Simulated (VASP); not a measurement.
# Interfaces in NbC/WSe2/NbC, part 2 of 3

Aim: relax the stack and read the potential and the states layer by layer.

VASP 6.6.1; PBE, no spin polarisation; plane waves and PAW (Nb_pv, C, Se, W).

So far: The starting structure; Surface relaxation.

### Step 2. Surface relaxation (continued)

OUTCAR, selected parts (step 2):

```text
ion  position               nearest neighbor table
   1  0.333  0.667  0.203-   5 2.25   5 2.25   5 2.25   2 3.18   2 3.18   2 3.18
   2  0.000  0.000  0.269-   5 2.25   6 2.25   5 2.25   5 2.25   6 2.25   6 2.25   1 3.18   1 3.18
                             1 3.18
   3  0.000  0.000  0.731-   8 2.25   7 2.25   8 2.25   8 2.25   7 2.25   7 2.25   4 3.18   4 3.18
                             4 3.18
   4  0.667  0.333  0.797-   8 2.25   8 2.25   8 2.25   3 3.18   3 3.18   3 3.18
   5  0.667  0.333  0.236-   2 2.25   1 2.25   1 2.25   2 2.25   2 2.25   1 2.25
   6  0.333  0.667  0.302-   2 2.25   2 2.25   2 2.25
   7  0.667  0.333  0.698-   3 2.25   3 2.25   3 2.25
   8  0.333  0.667  0.764-   3 2.25   4 2.25   4 2.25   3 2.25   3 2.25   4 2.25
   9  0.667  0.333  0.375-  13 2.49  13 2.49  13 2.49
  10  0.667  0.333  0.460-  13 2.49  13 2.49  13 2.49
  11  0.333  0.667  0.540-  14 2.49  14 2.49  14 2.49
  12  0.333  0.667  0.625-  14 2.49  14 2.49  14 2.49
  13  0.333  0.667  0.418-  10 2.49  10 2.49   9 2.49   9 2.49  10 2.49   9 2.49
  14  0.000  0.000  0.582-  11 2.49  12 2.49  11 2.49  11 2.49  12 2.49  12 2.49

  LATTYP: Found a hexagonal cell.
 ALAT       =     3.1820000000
 C/A-ratio  =    12.3991814031

 Subroutine GETGRP returns: Found  6 space group operations
 (whereof  6 operations were pure point group operations)

The static configuration has the point symmetry C_3v.

 Found     12 irreducible k-points:

   k-points           NKPTS =     12   k-points in BZ     NKDIM =     12   number of bands    NBANDS=     62

   dimension x,y,z NGX =    16 NGY =   16 NGZ =  196
   dimension x,y,z NGXF=    32 NGYF=   32 NGZF=  392

   ENCUT  =  400.0 eV  29.40 Ry    5.42 a.u.   5.19  5.19 64.34*2*pi/ulx,y,z

   NELECT =      96.0000    total number of electrons

 k-points in reciprocal lattice and weights: Automatic mesh
   0.00000000  0.00000000  0.00000000       0.012
   0.11111111 -0.00000000  0.00000000       0.074
   0.22222222 -0.00000000  0.00000000       0.074
   0.33333333  0.00000000  0.00000000       0.074
   0.44444444 -0.00000000  0.00000000       0.074
   0.11111111  0.11111111  0.00000000       0.074
   0.22222222  0.11111111  0.00000000       0.148
   0.33333333  0.11111111  0.00000000       0.148
   0.44444444  0.11111111  0.00000000       0.074
   0.22222222  0.22222222  0.00000000       0.074
   0.33333333  0.22222222  0.00000000       0.148
   0.33333333  0.33333333  0.00000000       0.025

 dipolmoment           0.000000      0.000000      0.000139 electrons x Angstroem

 average (electrostatic) potential at core
       1 -39.1303       2 -38.8436       3 -38.8347       4 -39.1211       5 -53.2284
       6 -52.0892       7 -52.1164       8 -53.2151       9 -56.3340      10 -56.4122
      11 -56.4452      12 -56.3796      13 -43.7099      14 -43.7478

 E-fermi :   1.8257

 k-point     1 :       0.0000    0.0000    0.0000
  band No.  band energies     occupation
    ...
     44       1.1011      1.99858
     45       1.2057      1.99595
     46       1.2432      1.99411
     47       1.2549      1.99339
     48       1.5617      1.86683
     49       2.3573      0.00978
     50       2.3573      0.00978
     51       2.3601      0.00951
     52       2.3601      0.00951
     53       3.9171      0.00000
    ...

 k-point     2 :       0.1111   -0.0000    0.0000
  band No.  band energies     occupation
    ...
     44       1.0766      1.99888
     45       1.1534      1.99760
     46       1.2468      1.99390
     47       1.3388      1.98476
     48       1.4711      1.94394
     49       2.2856      0.01992
     50       2.2903      0.01903
     51       2.3465      0.01089
     52       2.3480      0.01072
     53       3.7271      0.00000
    ...

 k-point     3 :       0.2222   -0.0000    0.0000
  band No.  band energies     occupation
    ...
     44       0.6118      1.99999
     45       0.8444      1.99989
     46       0.9364      1.99973
     47       1.1787      1.99691
     48       1.1968      1.99630
     49       2.2670      0.02396
     50       2.2723      0.02272
     51       2.5608      0.00128
     52       2.5767      0.00110
     53       3.4321      0.00000
    ...

  Total        8.4846096      8.4846096      0.5637235      0.0000000     -0.0000000      0.0000000
  in kB       39.2932793     39.2932793      2.6106735      0.0000000     -0.0000000      0.0000000
  external PRESSURE =      27.0657440 kB  Pullay stress =       0.0000000 kB

  energy-cutoff  :      400.00
  volume of cell :      345.96
      direct lattice vectors                 reciprocal lattice vectors
     3.182000000  0.000000000  0.000000000     0.314267756  0.181442574  0.000000000
    -1.591000000  2.755692835  0.000000000     0.000000000  0.362885147  0.000000000
     0.000000000  0.000000000 39.454195225     0.000000000  0.000000000  0.025345847

 POSITION                                       TOTAL-FORCE (eV/Angst)
 -----------------------------------------------------------------------------------
     -0.00000      1.83713      8.12173         0.000000     -0.000000     -0.017501
     -0.00000      0.00000     10.71066        -0.000000      0.000000      0.001878
     -0.00000      0.00000     28.70568        -0.000000     -0.000000     -0.006051
      1.59100      0.91856     31.29020         0.000000     -0.000000      0.011648
      1.59100      0.91856      9.14034         0.000000      0.000000     -0.005704
     -0.00000      1.83713     11.70405        -0.000000      0.000000     -0.024085
      1.59100      0.91856     27.69664        -0.000000      0.000000      0.013150
     -0.00000      1.83713     30.26330         0.000000     -0.000000     -0.003581
      1.59100      0.91856     14.59351         0.000000     -0.000000      0.001090
      1.59100      0.91856     18.05786        -0.000000     -0.000000     -0.003849
     -0.00000      1.83713     21.45560        -0.000000     -0.000000      0.016488
     -0.00000      1.83713     24.92501         0.000000      0.000000      0.012304
     -0.00000      1.83713     16.32942        -0.000000     -0.000000     -0.005321
     -0.00000      0.00000     23.18539        -0.000000     -0.000000      0.009535
 -----------------------------------------------------------------------------------
    total drift:                                0.000001     -0.000005     -0.028644

  FREE ENERGIE OF THE ION-ELECTRON SYSTEM (eV)
  ---------------------------------------------------
  free  energy   TOTEN  =      -115.6318525742 eV

  energy  without entropy=     -115.4478850910  energy(sigma->0) =     -115.53986883

 reached required accuracy - stopping structural energy minimisation

 vacuum level on the upper side and lower side of the slab         6.115         6.108

 total charge
# of ion       s       p       d       tot
------------------------------------------
    1        0.377   6.370   3.117   9.864
    2        0.382   6.467   3.132   9.981
    3        0.381   6.467   3.123   9.971
    4        0.376   6.368   3.112   9.856
    5        0.899   1.505   0.000   2.404
    6        0.944   1.402   0.000   2.346
    7        0.943   1.396   0.000   2.339
    8        0.898   1.504   0.000   2.402
    9        1.489   2.326   0.076   3.891
   10        1.479   2.359   0.074   3.912
   11        1.479   2.357   0.074   3.911
   12        1.491   2.316   0.078   3.884
   13        0.550   0.654   4.246   5.451
   14        0.550   0.653   4.242   5.445
--------------------------------------------------
tot         12.238  42.146  21.274  75.658

[... 3 further parts left out ...]
```

CONTCAR:

```
Nb2WC2Se2
   1.00000000000000
     3.1819999999999999    0.0000000000000000    0.0000000000000000
    -1.5910000000000000    2.7556928348000000    0.0000000000000000
     0.0000000000000000    0.0000000000000000   39.4541952248000030
  Nb              C               Se              W
     4     4     4     2
Direct
     0.3333333300000021    0.6666666699999979    0.2058522072990998
     0.0000000000000000    0.0000000000000000    0.2714707918807651
     0.0000000000000000    0.0000000000000000    0.7275696799254362
     0.6666666699999979    0.3333333300000021    0.7930766075669166
     0.6666666699999979    0.3333333300000021    0.2316695685319959
     0.3333333300000021    0.6666666699999979    0.2966489672289315
     0.6666666699999979    0.3333333300000021    0.7019947698852903
     0.3333333300000021    0.6666666699999979    0.7670489887634379
     0.6666666699999979    0.3333333300000021    0.3698847667202472
     0.6666666699999979    0.3333333300000021    0.4576916542115356
     0.3333333300000021    0.6666666699999979    0.5438103695144375
     0.3333333300000021    0.6666666699999979    0.6317454329491331
     0.3333333300000021    0.6666666699999979    0.4138829281113424
     0.0000000000000000    0.0000000000000000    0.5876532674114312
```

This run has no spin polarisation, although W can carry a moment. The gap is read on the k-mesh alone, so it is an upper bound where the band edges lie off the mesh. The gap is under twice the smearing width, so the edge states are partly filled and the run can't tell a small gap from a semimetal. LASPH is off, so gradient terms of the non-spherical density inside the spheres are left out; for open d or f shells this can shift gaps and moments. The data set W keeps the semicore shell frozen, which is cheaper and a little less accurate. The run keeps the 6 symmetry operations of its start, so it cannot find a distortion of lower symmetry.

Relaxation path (22 of 29):

```
step  energy less that of the first step (eV)  largest force (eV/Å)
   1                                   0.0000                2.6368
   2                                  -1.1984                1.2664
   4                                  -1.4088                0.8104
   5                                  -1.4590                0.2378
   6                                  -1.4606                0.2409
   8                                  -1.4640                0.1900
   9                                  -1.4667                0.1261
  10                                  -1.4670                0.1643
  12                                  -1.4717                0.2307
  13                                  -1.4731                0.1938
  14                                  -1.4764                0.1136
  16                                  -1.4801                0.2903
  17                                  -1.4838                0.2632
  18                                  -1.4895                0.2661
  20                                  -1.4999                0.4663
  21                                  -1.5003                0.3503
  22                                  -1.5054                0.2641
  24                                  -1.5077                0.1842
  25                                  -1.5090                0.0938
  26                                  -1.5092                0.0960
  28                                  -1.5095                0.0330
  29                                  -1.5096                0.0241
```

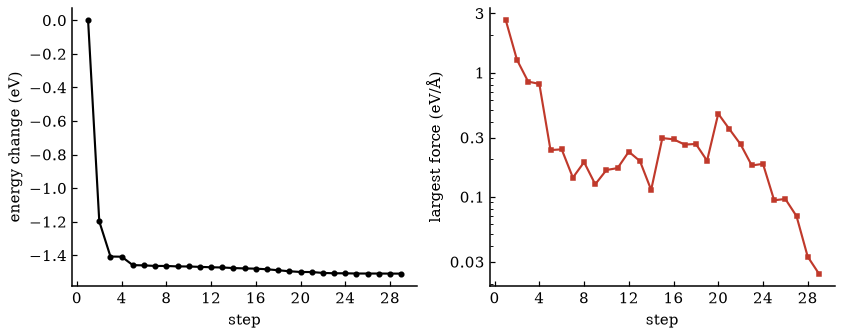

Energy and largest force along the relaxation.

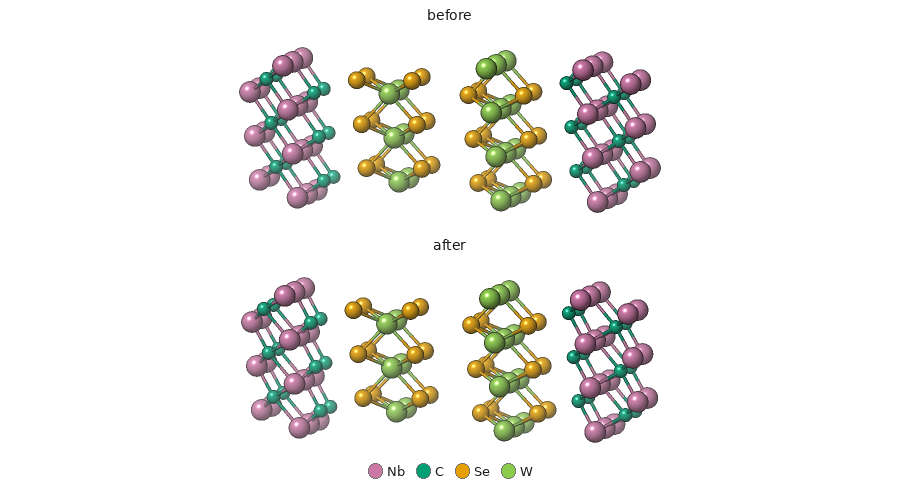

The structure before and after the relaxation, drawn at the same scale. Bonds to atoms that aren't drawn are left out.

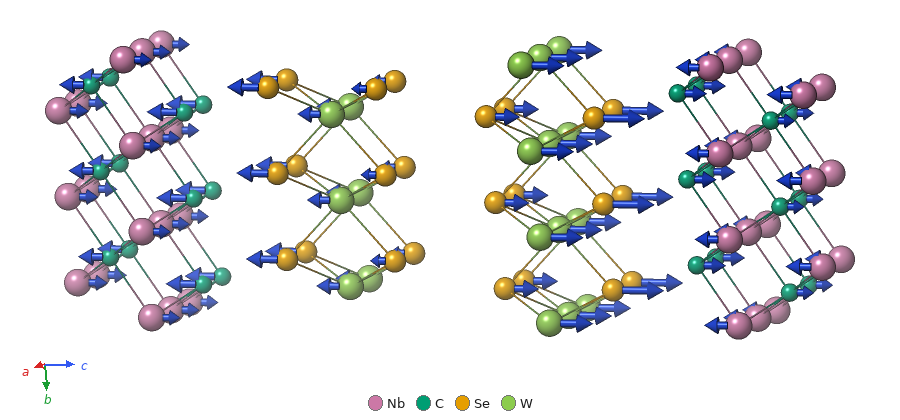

Displacements in the relaxation, exaggerated; the longest in the cell stands for 0.27 Å. Bonds to atoms that aren't drawn are left out. 2×3×1 cells are drawn. Some periodic images of atoms are drawn too.

The atoms that moved most (Å):

```
atom     dx     dy      dz  length
Se12  0.000  0.000   0.268   0.268
 W14  0.000  0.000   0.208   0.208
 Se9  0.000  0.000  -0.204   0.204
  C6  0.000  0.000  -0.193   0.193
 Nb4  0.000  0.000  -0.164   0.164
  C5  0.000  0.000  -0.159   0.159
Se11  0.000  0.000   0.159   0.159
 Nb3  0.000  0.000  -0.150   0.150
```

Final coordinates:

```cif
data_structure
_symmetry_space_group_name_H-M 'P 1'
_symmetry_Int_Tables_number 1
_cell_length_a 3.1820
_cell_length_b 3.1820
_cell_length_c 39.4542
_cell_angle_alpha 90.000
_cell_angle_beta 90.000
_cell_angle_gamma 120.000
_cell_volume 345.96
loop_
_atom_site_label
_atom_site_type_symbol
_atom_site_fract_x
_atom_site_fract_y
_atom_site_fract_z
_atom_site_occupancy
Nb1 Nb 0.33333 0.66667 0.20585 1
Nb2 Nb 0.00000 0.00000 0.27147 1
Nb3 Nb 0.00000 0.00000 0.72757 1
Nb4 Nb 0.66667 0.33333 0.79308 1
C5 C 0.66667 0.33333 0.23167 1
C6 C 0.33333 0.66667 0.29665 1
C7 C 0.66667 0.33333 0.70199 1
C8 C 0.33333 0.66667 0.76705 1
Se9 Se 0.66667 0.33333 0.36988 1
Se10 Se 0.66667 0.33333 0.45769 1
Se11 Se 0.33333 0.66667 0.54381 1
Se12 Se 0.33333 0.66667 0.63175 1
W13 W 0.33333 0.66667 0.41388 1
W14 W 0.00000 0.00000 0.58765 1
```

Numbers from this step:

* electronic cycles: 255
* electrons: 96
* free energy (TOTEN): -115.6319 eV
* energy at zero smearing: -115.5399 eV
* Fermi energy: 1.826 eV
* metallic: no
* dipole moment: 0, 0, 1.39e-4 e·Å
* gap on the k-mesh: 0.1598 eV
* least direct gap on the k-mesh: 0.3294 eV

The run ended after 29 ionic steps, 1.510 eV below its first step, once the forces on the free atoms met EDIFFG = -0.03.

Measured cost of this study's runs, whether or not they are used above (VASP, PBE, Nb2WC2Se2, 14 atoms, k-mesh 9×9×1, cutoff 400 eV), all on 4 MPI ranks of Intel Xeon Platinum 8488C (Sapphire Rapids), shared host:

| run | wall time |
| --- | --- |
| relaxation of atoms | 11 min |
| SCF and DOS | 2.9 min |

(Continued in part 3 of 3.)

[Lines on the potential files, build, host, timing and source positions are cut from VASP's logs without a mark.]

[Logs are printed without paths, hosts, clocks, repeated set-up lines and the standing remarks that a program may print on its own settings, such as how far it seeks lower states.]

[Hosts, paths, dates, database ids (printed as entryN), source tags and the programs' standing remarks are cut or masked in the printed files.]

[Runs that stopped without an error message from VASP are left out.]

[In band tables of VASP the shares of atoms and orbitals are scaled to a sum of 1 inside the atoms' spheres.]
